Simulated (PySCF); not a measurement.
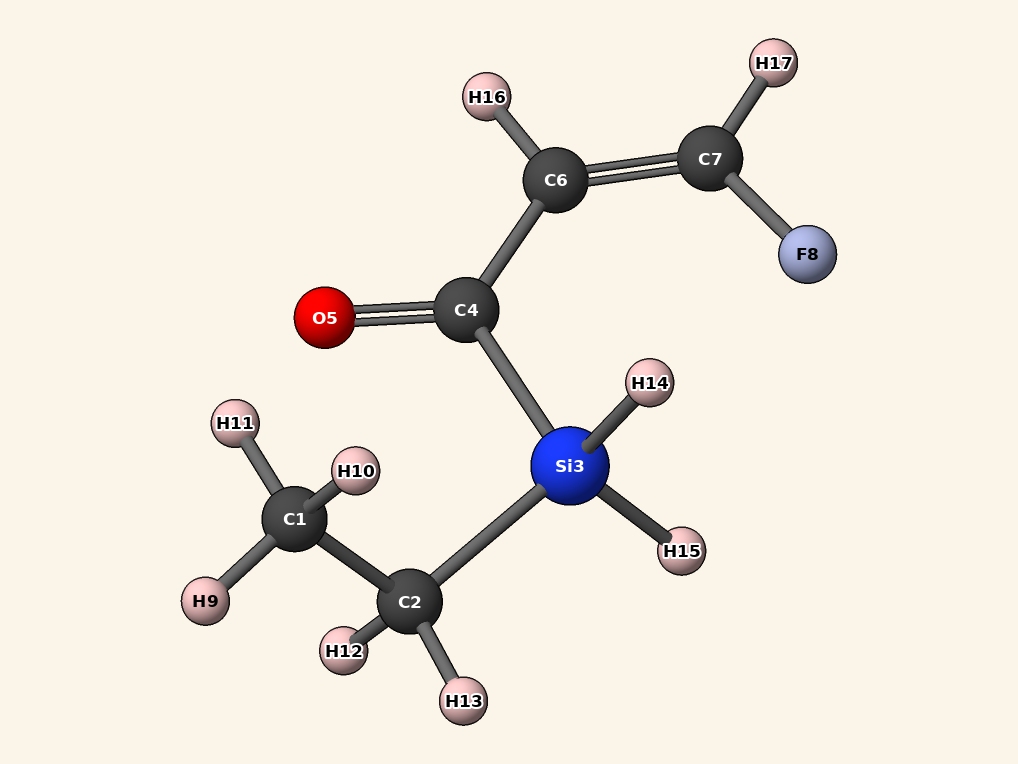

The questions are on isotropic NMR shieldings of the H atoms. The geometry was computed by an optimisation with GFN2-xTB. No frequency run is at hand to confirm it as a minimum. Method: GIAO PBE0/pcSseg-1 NMR shielding, non-relativistic, gas phase (PySCF 2.14.0).

### Which H atom is the most shielded (lowest chemical shift)?

H13 (31.09 ppm).

### Which H atom is the least shielded (highest chemical shift)?

H17 (24.16 ppm).

### How wide is the range of H shifts?

6.93 ppm.

List the isotropic NMR shieldings of the H atoms.

```json
{"atom": "H9", "σ (ppm)": "30.35"}
{"atom": "H10", "σ (ppm)": "30.96"}
{"atom": "H11", "σ (ppm)": "30.20"}
{"atom": "H12", "σ (ppm)": "30.58"}
{"atom": "H13", "σ (ppm)": "31.09"}
{"atom": "H14", "σ (ppm)": "27.35"}
{"atom": "H15", "σ (ppm)": "27.20"}
{"atom": "H16", "σ (ppm)": "26.09"}
{"atom": "H17", "σ (ppm)": "24.16"}
```

The geometry is semi-empirical. Around Si such bond lengths and angles can be off by a tenth of an ångström or more and by several degrees, and values that hang on the shape move with them.

The PBE0/pcSseg-1 NMR shielding run behind this (17 atoms in its input) took 1.9 min of wall time on one thread of Intel Xeon at 2.5 GHz, with a peak memory of 0.84 GiB. The host was shared with other jobs.
